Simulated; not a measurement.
## Run report: BSiNH$_{7}$F, molecular dynamics (part 1 of 4)

- system: BSiNH$_{7}$F
- method: RKS B3LYP-D4/def2-SVP

It belongs to a series of runs on one base structure; here: dynamics from the highest image of the converged band. Figures and captions count atoms from 1; the log counts them from 0 in places.

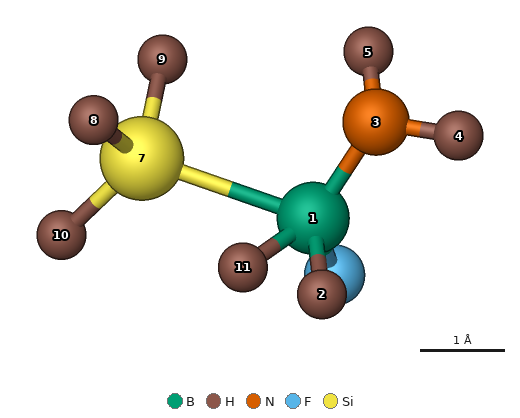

The structure as given in the input (ball-and-stick view, seen at a tilt; atoms are numbered from 1 in the order of the input). Bond lengths as drawn: B–F 1.38 Å, B–H 1.29 to 1.36 Å, B–N 1.46 Å, B–Si 2.18 Å, H–N 1.02 Å and H–Si 1.49 Å.

Input file:
```yaml
crystal:
  periodic: [false, false, false]
  atoms:
    - { symbol: B, position_ang: [0.093692, 0.263908, 0.055168] }
    - { symbol: H, position_ang: [-0.062716, -0.582357, 1.110024] }
    - { symbol: "N", position_ang: [1.473818, 0.046785, -0.372164] }
    - { symbol: H, position_ang: [1.696878, -0.895864, -0.683049] }
    - { symbol: H, position_ang: [1.821982, 0.706703, -1.062878] }
    - { symbol: F, position_ang: [-1.024349, 0.103572, -0.744942] }
    - { symbol: Si, position_ang: [0.093823, 2.309709, 0.795875] }
    - { symbol: H, position_ang: [1.015484, 2.587588, 1.935955] }
    - { symbol: H, position_ang: [0.628815, 2.959346, -0.438656] }
    - { symbol: H, position_ang: [-1.254028, 2.870839, 1.101502] }
    - { symbol: H, position_ang: [-0.171498, 0.418072, 1.307965] }
basis:
  gaussian: { orbitals: def2-SVP }
hamiltonian:
  xc: b3lyp
  dispersion: d4
md:
  timestep: 0.5
  n_steps: 200
  ensemble: nve
  temperature: 300.0
  initial_velocities: maxwell_boltzmann
  seed: 11085
```

Hardware: 2 threads of Intel Xeon (Granite Rapids), 32 GiB of memory available, shared host.

Run as:
```bash
dft run input.yaml --threads 2 --pin off --max-ram 3072MiB --backend cpu --events-out ev --progress --plain --runs-dir out
```

The program's output:
```
Engine: dft, x86_64-unknown-linux-gnu
Functional definition: B3LYP
  parameter a0 = 0.2
  parameter ax = 0.72
  parameter ac = 0.81
  exchange = (1 - a0 - ax)*slater_x + ax*b88_x + a0*exact_x
  correlation = (1 - ac)*vwn_rpa_c + ac*lyp_c
1021 factors; integrals over basis functions are off by at most 3.7e-4 eV
mean field evaluation 1: about -12863.1458 eV, gradient 5.6e1 eV
mean field evaluation 2: about -12854.9425 eV, gradient 8.2e1 eV
mean field evaluation 4: about -12869.3441 eV, gradient 3.1e0 eV
mean field evaluation 8: about -12869.3897 eV, gradient 7.8e-2 eV
mean field -12869.38974620 eV, -472.9413499870 hartree, gradient 1.7e-5 eV, S^2 0.000000; 0 other end points of the search recorded, 0 dependent functions left out
the calculation of the forces begins
reference -12869.39000028 eV, -472.9413593246 hartree; 21, 21 occupied and 74, 74 virtual orbitals, 1021 factors
md step     0: t =     0.00 fs  T =   300.0 K  F+E_penalty+E_count = -12869.69192220 eV  E_kin = 0.349002 eV  conserved = -12869.34292020 eV  (25 SCF iters)
these checks for a lower state are left out or cut short: starts, cluster_reference, orbital_swaps, neighbouring_geometries, increment
1021 factors; integrals over basis functions are off by at most 3.8e-4 eV
mean field evaluation 16: about -12869.3554 eV, gradient 1.0e0 eV
mean field -12869.38556583 eV, -472.9411963613 hartree, gradient 2.3e-5 eV, S^2 0.000000; 0 other end points of the search recorded, 0 dependent functions left out
the calculation of the forces begins
reference -12869.38582010 eV, -472.9412057058 hartree; 21, 21 occupied and 74, 74 virtual orbitals, 1021 factors
md step     1: t =     0.50 fs  T =   296.1 K  F+E_penalty+E_count = -12869.68735694 eV  E_kin = 0.344486 eV  conserved = -12869.34287046 eV  (29 SCF iters, 3 dispersion substeps)
[... from here on the SCF iterations and repeated set-up lines of each step are left out, up to the last step ...]
md step     2: t =     1.00 fs  T =   284.9 K  F+E_penalty+E_count = -12869.67420942 eV  E_kin = 0.331448 eV  conserved = -12869.34276165 eV  (29 SCF iters, 3 dispersion substeps)
md step     3: t =     1.50 fs  T =   267.8 K  F+E_penalty+E_count = -12869.65414608 eV  E_kin = 0.311526 eV  conserved = -12869.34261962 eV  (29 SCF iters, 3 dispersion substeps)
md step     4: t =     2.00 fs  T =   246.6 K  F+E_penalty+E_count = -12869.62937724 eV  E_kin = 0.286904 eV  conserved = -12869.34247371 eV  (28 SCF iters, 3 dispersion substeps)
md step     5: t =     2.50 fs  T =   223.4 K  F+E_penalty+E_count = -12869.60219559 eV  E_kin = 0.259849 eV  conserved = -12869.34234663 eV  (28 SCF iters, 3 dispersion substeps)
md step     6: t =     3.00 fs  T =   199.8 K  F+E_penalty+E_count = -12869.57462534 eV  E_kin = 0.232379 eV  conserved = -12869.34224666 eV  (29 SCF iters, 3 dispersion substeps)
md step     7: t =     3.50 fs  T =   177.2 K  F+E_penalty+E_count = -12869.54828472 eV  E_kin = 0.206115 eV  conserved = -12869.34216933 eV  (30 SCF iters, 3 dispersion substeps)
md step     8: t =     4.00 fs  T =   156.7 K  F+E_penalty+E_count = -12869.52443970 eV  E_kin = 0.182334 eV  conserved = -12869.34210558 eV  (30 SCF iters, 3 dispersion substeps)
md step     9: t =     4.50 fs  T =   139.3 K  F+E_penalty+E_count = -12869.50413324 eV  E_kin = 0.162083 eV  conserved = -12869.34204999 eV  (30 SCF iters, 3 dispersion substeps)
md step    10: t =     5.00 fs  T =   125.7 K  F+E_penalty+E_count = -12869.48826531 eV  E_kin = 0.146261 eV  conserved = -12869.34200464 eV  (29 SCF iters, 3 dispersion substeps)
md step    11: t =     5.50 fs  T =   116.5 K  F+E_penalty+E_count = -12869.47756145 eV  E_kin = 0.135584 eV  conserved = -12869.34197744 eV  (29 SCF iters, 3 dispersion substeps)
md step    12: t =     6.00 fs  T =   112.2 K  F+E_penalty+E_count = -12869.47245210 eV  E_kin = 0.130475 eV  conserved = -12869.34197714 eV  (30 SCF iters, 3 dispersion substeps)
md step    13: t =     6.50 fs  T =   112.5 K  F+E_penalty+E_count = -12869.47293805 eV  E_kin = 0.130930 eV  conserved = -12869.34200794 eV  (30 SCF iters, 3 dispersion substeps)
md step    14: t =     7.00 fs  T =   117.3 K  F+E_penalty+E_count = -12869.47852410 eV  E_kin = 0.136458 eV  conserved = -12869.34206589 eV  (30 SCF iters, 3 dispersion substeps)
md step    15: t =     7.50 fs  T =   125.6 K  F+E_penalty+E_count = -12869.48827557 eV  E_kin = 0.146136 eV  conserved = -12869.34213972 eV  (30 SCF iters, 3 dispersion substeps)
md step    16: t =     8.00 fs  T =   136.5 K  F+E_penalty+E_count = -12869.50100127 eV  E_kin = 0.158789 eV  conserved = -12869.34221252 eV  (28 SCF iters, 3 dispersion substeps)
md step    17: t =     8.50 fs  T =   148.9 K  F+E_penalty+E_count = -12869.51552576 eV  E_kin = 0.173260 eV  conserved = -12869.34226549 eV  (26 SCF iters, 3 dispersion substeps)
md step    18: t =     9.00 fs  T =   162.2 K  F+E_penalty+E_count = -12869.53097679 eV  E_kin = 0.188691 eV  conserved = -12869.34228572 eV  (30 SCF iters, 3 dispersion substeps)
md step    19: t =     9.50 fs  T =   176.0 K  F+E_penalty+E_count = -12869.54698697 eV  E_kin = 0.204716 eV  conserved = -12869.34227125 eV  (30 SCF iters, 3 dispersion substeps)
md step    20: t =    10.00 fs  T =   190.4 K  F+E_penalty+E_count = -12869.56372738 eV  E_kin = 0.221493 eV  conserved = -12869.34223395 eV  (30 SCF iters, 3 dispersion substeps)
md step    21: t =    10.50 fs  T =   205.9 K  F+E_penalty+E_count = -12869.58173844 eV  E_kin = 0.239541 eV  conserved = -12869.34219741 eV  (28 SCF iters, 3 dispersion substeps)
md step    22: t =    11.00 fs  T =   223.0 K  F+E_penalty+E_count = -12869.60160627 eV  E_kin = 0.259418 eV  conserved = -12869.34218862 eV  (29 SCF iters, 3 dispersion substeps)
md step    23: t =    11.50 fs  T =   241.9 K  F+E_penalty+E_count = -12869.62360757 eV  E_kin = 0.281381 eV  conserved = -12869.34222696 eV  (29 SCF iters, 3 dispersion substeps)
md step    24: t =    12.00 fs  T =   262.3 K  F+E_penalty+E_count = -12869.64742595 eV  E_kin = 0.305110 eV  conserved = -12869.34231592 eV  (29 SCF iters, 3 dispersion substeps)
md step    25: t =    12.50 fs  T =   283.2 K  F+E_penalty+E_count = -12869.67186799 eV  E_kin = 0.329428 eV  conserved = -12869.34243994 eV  (28 SCF iters, 3 dispersion substeps)
md step    26: t =    13.00 fs  T =   302.8 K  F+E_penalty+E_count = -12869.69480109 eV  E_kin = 0.352247 eV  conserved = -12869.34255419 eV  (29 SCF iters, 3 dispersion substeps)
md step    27: t =    13.50 fs  T =   319.6 K  F+E_penalty+E_count = -12869.71437643 eV  E_kin = 0.371773 eV  conserved = -12869.34260316 eV  (28 SCF iters, 3 dispersion substeps)
md step    28: t =    14.00 fs  T =   333.3 K  F+E_penalty+E_count = -12869.73026754 eV  E_kin = 0.387711 eV  conserved = -12869.34255623 eV  (29 SCF iters, 3 dispersion substeps)
md step    29: t =    14.50 fs  T =   344.9 K  F+E_penalty+E_count = -12869.74367541 eV  E_kin = 0.401253 eV  conserved = -12869.34242196 eV  (29 SCF iters, 3 dispersion substeps)
md step    30: t =    15.00 fs  T =   356.5 K  F+E_penalty+E_count = -12869.75695231 eV  E_kin = 0.414692 eV  conserved = -12869.34226034 eV  (29 SCF iters, 3 dispersion substeps)
md step    31: t =    15.50 fs  T =   370.1 K  F+E_penalty+E_count = -12869.77269698 eV  E_kin = 0.430537 eV  conserved = -12869.34215989 eV  (29 SCF iters, 3 dispersion substeps)
md step    32: t =    16.00 fs  T =   387.1 K  F+E_penalty+E_count = -12869.79246721 eV  E_kin = 0.450288 eV  conserved = -12869.34217900 eV  (29 SCF iters, 3 dispersion substeps)
md step    33: t =    16.50 fs  T =   407.2 K  F+E_penalty+E_count = -12869.81596417 eV  E_kin = 0.473669 eV  conserved = -12869.34229566 eV  (28 SCF iters, 3 dispersion substeps)
md step    34: t =    17.00 fs  T =   428.9 K  F+E_penalty+E_count = -12869.84139714 eV  E_kin = 0.498976 eV  conserved = -12869.34242139 eV  (29 SCF iters, 3 dispersion substeps)
md step    35: t =    17.50 fs  T =   450.7 K  F+E_penalty+E_count = -12869.86683867 eV  E_kin = 0.524375 eV  conserved = -12869.34246372 eV  (26 SCF iters, 3 dispersion substeps)
md step    36: t =    18.00 fs  T =   472.1 K  F+E_penalty+E_count = -12869.89163906 eV  E_kin = 0.549256 eV  conserved = -12869.34238354 eV  (29 SCF iters, 3 dispersion substeps)
md step    37: t =    18.50 fs  T =   494.1 K  F+E_penalty+E_count = -12869.91702539 eV  E_kin = 0.574820 eV  conserved = -12869.34220572 eV  (29 SCF iters, 3 dispersion substeps)
md step    38: t =    19.00 fs  T =   518.9 K  F+E_penalty+E_count = -12869.94567988 eV  E_kin = 0.603684 eV  conserved = -12869.34199546 eV  (29 SCF iters, 3 dispersion substeps)
md step    39: t =    19.50 fs  T =   549.2 K  F+E_penalty+E_count = -12869.98069565 eV  E_kin = 0.638870 eV  conserved = -12869.34182610 eV  (29 SCF iters, 3 dispersion substeps)
md step    40: t =    20.00 fs  T =   586.9 K  F+E_penalty+E_count = -12870.02448290 eV  E_kin = 0.682723 eV  conserved = -12869.34176006 eV  (29 SCF iters, 3 dispersion substeps)
md step    41: t =    20.50 fs  T =   632.7 K  F+E_penalty+E_count = -12870.07794179 eV  E_kin = 0.736100 eV  conserved = -12869.34184208 eV  (29 SCF iters, 3 dispersion substeps)
md step    42: t =    21.00 fs  T =   685.8 K  F+E_penalty+E_count = -12870.13987882 eV  E_kin = 0.797798 eV  conserved = -12869.34208117 eV  (28 SCF iters, 3 dispersion substeps)
md step    43: t =    21.50 fs  T =   743.0 K  F+E_penalty+E_count = -12870.20682934 eV  E_kin = 0.864411 eV  conserved = -12869.34241793 eV  (29 SCF iters, 3 dispersion substeps)
md step    44: t =    22.00 fs  T =   800.5 K  F+E_penalty+E_count = -12870.27394485 eV  E_kin = 0.931236 eV  conserved = -12869.34270895 eV  (28 SCF iters, 3 dispersion substeps)
md step    45: t =    22.50 fs  T =   854.8 K  F+E_penalty+E_count = -12870.33722277 eV  E_kin = 0.994438 eV  conserved = -12869.34278509 eV  (29 SCF iters, 3 dispersion substeps)
md step    46: t =    23.00 fs  T =   905.5 K  F+E_penalty+E_count = -12870.39601749 eV  E_kin = 1.053428 eV  conserved = -12869.34258917 eV  (29 SCF iters, 3 dispersion substeps)
md step    47: t =    23.50 fs  T =   955.4 K  F+E_penalty+E_count = -12870.45373921 eV  E_kin = 1.111458 eV  conserved = -12869.34228087 eV  (29 SCF iters, 3 dispersion substeps)
md step    48: t =    24.00 fs  T =  1008.4 K  F+E_penalty+E_count = -12870.51529655 eV  E_kin = 1.173138 eV  conserved = -12869.34215829 eV  (29 SCF iters, 3 dispersion substeps)
md step    49: t =    24.50 fs  T =  1066.2 K  F+E_penalty+E_count = -12870.58270404 eV  E_kin = 1.240336 eV  conserved = -12869.34236844 eV  (29 SCF iters, 3 dispersion substeps)
md step    50: t =    25.00 fs  T =  1126.3 K  F+E_penalty+E_count = -12870.65296402 eV  E_kin = 1.310216 eV  conserved = -12869.34274821 eV  (29 SCF iters, 3 dispersion substeps)
md step    51: t =    25.50 fs  T =  1184.0 K  F+E_penalty+E_count = -12870.72042780 eV  E_kin = 1.377419 eV  conserved = -12869.34300891 eV  (28 SCF iters, 3 dispersion substeps)
md step    52: t =    26.00 fs  T =  1236.1 K  F+E_penalty+E_count = -12870.78106455 eV  E_kin = 1.438053 eV  conserved = -12869.34301149 eV  (29 SCF iters, 3 dispersion substeps)
md step    53: t =    26.50 fs  T =  1282.4 K  F+E_penalty+E_count = -12870.83468022 eV  E_kin = 1.491857 eV  conserved = -12869.34282288 eV  (29 SCF iters, 3 dispersion substeps)
md step    54: t =    27.00 fs  T =  1325.0 K  F+E_penalty+E_count = -12870.88402494 eV  E_kin = 1.541423 eV  conserved = -12869.34260192 eV  (24 SCF iters, 3 dispersion substeps)
md step    55: t =    27.50 fs  T =  1366.7 K  F+E_penalty+E_count = -12870.93238308 eV  E_kin = 1.589902 eV  conserved = -12869.34248134 eV  (29 SCF iters, 3 dispersion substeps)
md step    56: t =    28.00 fs  T =  1408.9 K  F+E_penalty+E_count = -12870.98151256 eV  E_kin = 1.638987 eV  conserved = -12869.34252519 eV  (29 SCF iters, 3 dispersion substeps)
md step    57: t =    28.50 fs  T =  1450.9 K  F+E_penalty+E_count = -12871.03067143 eV  E_kin = 1.687936 eV  conserved = -12869.34273499 eV  (28 SCF iters, 3 dispersion substeps)
md step    58: t =    29.00 fs  T =  1490.1 K  F+E_penalty+E_count = -12871.07659914 eV  E_kin = 1.733548 eV  conserved = -12869.34305128 eV  (29 SCF iters, 3 dispersion substeps)
md step    59: t =    29.50 fs  T =  1522.4 K  F+E_penalty+E_count = -12871.11446066 eV  E_kin = 1.771121 eV  conserved = -12869.34333996 eV  (29 SCF iters, 3 dispersion substeps)
md step    60: t =    30.00 fs  T =  1544.3 K  F+E_penalty+E_count = -12871.13996419 eV  E_kin = 1.796534 eV  conserved = -12869.34343051 eV  (29 SCF iters, 3 dispersion substeps)
md step    61: t =    30.50 fs  T =  1554.8 K  F+E_penalty+E_count = -12871.15198597 eV  E_kin = 1.808753 eV  conserved = -12869.34323302 eV  (29 SCF iters, 3 dispersion substeps)
md step    62: t =    31.00 fs  T =  1556.7 K  F+E_penalty+E_count = -12871.15383312 eV  E_kin = 1.810969 eV  conserved = -12869.34286435 eV  (29 SCF iters, 3 dispersion substeps)
md step    63: t =    31.50 fs  T =  1554.8 K  F+E_penalty+E_count = -12871.15135700 eV  E_kin = 1.808741 eV  conserved = -12869.34261557 eV  (27 SCF iters, 3 dispersion substeps)
md step    64: t =    32.00 fs  T =  1552.4 K  F+E_penalty+E_count = -12871.14862417 eV  E_kin = 1.805937 eV  conserved = -12869.34268724 eV  (28 SCF iters, 3 dispersion substeps)
md step    65: t =    32.50 fs  T =  1549.0 K  F+E_penalty+E_count = -12871.14501726 eV  E_kin = 1.802052 eV  conserved = -12869.34296568 eV  (28 SCF iters, 3 dispersion substeps)
md step    66: t =    33.00 fs  T =  1541.8 K  F+E_penalty+E_count = -12871.13683127 eV  E_kin = 1.793675 eV  conserved = -12869.34315622 eV  (28 SCF iters, 3 dispersion substeps)
md step    67: t =    33.50 fs  T =  1528.7 K  F+E_penalty+E_count = -12871.12153542 eV  E_kin = 1.778451 eV  conserved = -12869.34308472 eV  (28 SCF iters, 3 dispersion substeps)
md step    68: t =    34.00 fs  T =  1510.8 K  F+E_penalty+E_count = -12871.10041700 eV  E_kin = 1.757610 eV  conserved = -12869.34280748 eV  (28 SCF iters, 3 dispersion substeps)
md step    69: t =    34.50 fs  T =  1491.7 K  F+E_penalty+E_count = -12871.07785770 eV  E_kin = 1.735361 eV  conserved = -12869.34249631 eV  (29 SCF iters, 3 dispersion substeps)
md step    70: t =    35.00 fs  T =  1475.4 K  F+E_penalty+E_count = -12871.05871884 eV  E_kin = 1.716413 eV  conserved = -12869.34230586 eV  (29 SCF iters, 3 dispersion substeps)
md step    71: t =    35.50 fs  T =  1464.4 K  F+E_penalty+E_count = -12871.04592039 eV  E_kin = 1.703609 eV  conserved = -12869.34231100 eV  (26 SCF iters, 3 dispersion substeps)
md step    72: t =    36.00 fs  T =  1458.5 K  F+E_penalty+E_count = -12871.03925150 eV  E_kin = 1.696736 eV  conserved = -12869.34251552 eV  (30 SCF iters, 3 dispersion substeps)
md step    73: t =    36.50 fs  T =  1454.8 K  F+E_penalty+E_count = -12871.03533705 eV  E_kin = 1.692482 eV  conserved = -12869.34285538 eV  (30 SCF iters, 3 dispersion substeps)
md step    74: t =    37.00 fs  T =  1448.8 K  F+E_penalty+E_count = -12871.02864950 eV  E_kin = 1.685455 eV  conserved = -12869.34319470 eV  (30 SCF iters, 3 dispersion substeps)
md step    75: t =    37.50 fs  T =  1435.8 K  F+E_penalty+E_count = -12871.01366004 eV  E_kin = 1.670302 eV  conserved = -12869.34335767 eV  (30 SCF iters, 3 dispersion substeps)
md step    76: t =    38.00 fs  T =  1413.5 K  F+E_penalty+E_count = -12870.98760532 eV  E_kin = 1.644382 eV  conserved = -12869.34322333 eV  (30 SCF iters, 3 dispersion substeps)
md step    77: t =    38.50 fs  T =  1383.4 K  F+E_penalty+E_count = -12870.95226481 eV  E_kin = 1.609399 eV  conserved = -12869.34286566 eV  (29 SCF iters, 3 dispersion substeps)
md step    78: t =    39.00 fs  T =  1349.7 K  F+E_penalty+E_count = -12870.91277185 eV  E_kin = 1.570207 eV  conserved = -12869.34256519 eV  (30 SCF iters, 3 dispersion substeps)
md step    79: t =    39.50 fs  T =  1315.9 K  F+E_penalty+E_count = -12870.87344638 eV  E_kin = 1.530860 eV  conserved = -12869.34258616 eV  (30 SCF iters, 3 dispersion substeps)
md step    80: t =    40.00 fs  T =  1281.7 K  F+E_penalty+E_count = -12870.83398496 eV  E_kin = 1.491085 eV  conserved = -12869.34290013 eV  (29 SCF iters, 3 dispersion substeps)
md step    81: t =    40.50 fs  T =  1243.5 K  F+E_penalty+E_count = -12870.78987446 eV  E_kin = 1.446663 eV  conserved = -12869.34321164 eV  (29 SCF iters, 3 dispersion substeps)
md step    82: t =    41.00 fs  T =  1197.8 K  F+E_penalty+E_count = -12870.73665469 eV  E_kin = 1.393398 eV  conserved = -12869.34325631 eV  (29 SCF iters, 3 dispersion substeps)
md step    83: t =    41.50 fs  T =  1144.0 K  F+E_penalty+E_count = -12870.67386632 eV  E_kin = 1.330873 eV  conserved = -12869.34299379 eV  (30 SCF iters, 3 dispersion substeps)
md step    84: t =    42.00 fs  T =  1085.8 K  F+E_penalty+E_count = -12870.60575616 eV  E_kin = 1.263192 eV  conserved = -12869.34256384 eV  (30 SCF iters, 3 dispersion substeps)
md step    85: t =    42.50 fs  T =  1029.0 K  F+E_penalty+E_count = -12870.53919625 eV  E_kin = 1.197047 eV  conserved = -12869.34214882 eV  (29 SCF iters, 3 dispersion substeps)
md step    86: t =    43.00 fs  T =   979.0 K  F+E_penalty+E_count = -12870.48082187 eV  E_kin = 1.138935 eV  conserved = -12869.34188643 eV  (29 SCF iters, 3 dispersion substeps)
md step    87: t =    43.50 fs  T =   939.5 K  F+E_penalty+E_count = -12870.43484928 eV  E_kin = 1.093008 eV  conserved = -12869.34184164 eV  (29 SCF iters, 3 dispersion substeps)
md step    88: t =    44.00 fs  T =   911.2 K  F+E_penalty+E_count = -12870.40204257 eV  E_kin = 1.060039 eV  conserved = -12869.34200348 eV  (29 SCF iters, 3 dispersion substeps)
md step    89: t =    44.50 fs  T =   891.9 K  F+E_penalty+E_count = -12870.37989551 eV  E_kin = 1.037621 eV  conserved = -12869.34227465 eV  (26 SCF iters, 3 dispersion substeps)
md step    90: t =    45.00 fs  T =   878.3 K  F+E_penalty+E_count = -12870.36419014 eV  E_kin = 1.021706 eV  conserved = -12869.34248394 eV  (29 SCF iters, 3 dispersion substeps)
md step    91: t =    45.50 fs  T =   867.5 K  F+E_penalty+E_count = -12870.35169643 eV  E_kin = 1.009234 eV  conserved = -12869.34246234 eV  (29 SCF iters, 3 dispersion substeps)
md step    92: t =    46.00 fs  T =   860.0 K  F+E_penalty+E_count = -12870.34271195 eV  E_kin = 1.000525 eV  conserved = -12869.34218668 eV  (30 SCF iters, 3 dispersion substeps)
md step    93: t =    46.50 fs  T =   859.1 K  F+E_penalty+E_count = -12870.34130106 eV  E_kin = 0.999436 eV  conserved = -12869.34186480 eV  (30 SCF iters, 3 dispersion substeps)
md step    94: t =    47.00 fs  T =   868.5 K  F+E_penalty+E_count = -12870.35214116 eV  E_kin = 1.010342 eV  conserved = -12869.34179870 eV  (30 SCF iters, 3 dispersion substeps)
md step    95: t =    47.50 fs  T =   888.9 K  F+E_penalty+E_count = -12870.37613142 eV  E_kin = 1.034046 eV  conserved = -12869.34208573 eV  (30 SCF iters, 3 dispersion substeps)
md step    96: t =    48.00 fs  T =   916.7 K  F+E_penalty+E_count = -12870.40895748 eV  E_kin = 1.066430 eV  conserved = -12869.34252702 eV  (30 SCF iters, 3 dispersion substeps)
md step    97: t =    48.50 fs  T =   946.5 K  F+E_penalty+E_count = -12870.44392942 eV  E_kin = 1.101077 eV  conserved = -12869.34285225 eV  (29 SCF iters, 3 dispersion substeps)
md step    98: t =    49.00 fs  T =   974.0 K  F+E_penalty+E_count = -12870.47599544 eV  E_kin = 1.133048 eV  conserved = -12869.34294777 eV  (29 SCF iters, 3 dispersion substeps)
md step    99: t =    49.50 fs  T =   997.7 K  F+E_penalty+E_count = -12870.50357084 eV  E_kin = 1.160699 eV  conserved = -12869.34287190 eV  (29 SCF iters, 3 dispersion substeps)
```

Timing: the B3LYP-D4/def2-SVP dynamics run behind this (11 atoms in its input) took 4 min of wall time on 2 threads of Intel Xeon 6975P-C (Granite Rapids). The machine was shared, and the program was a development build.
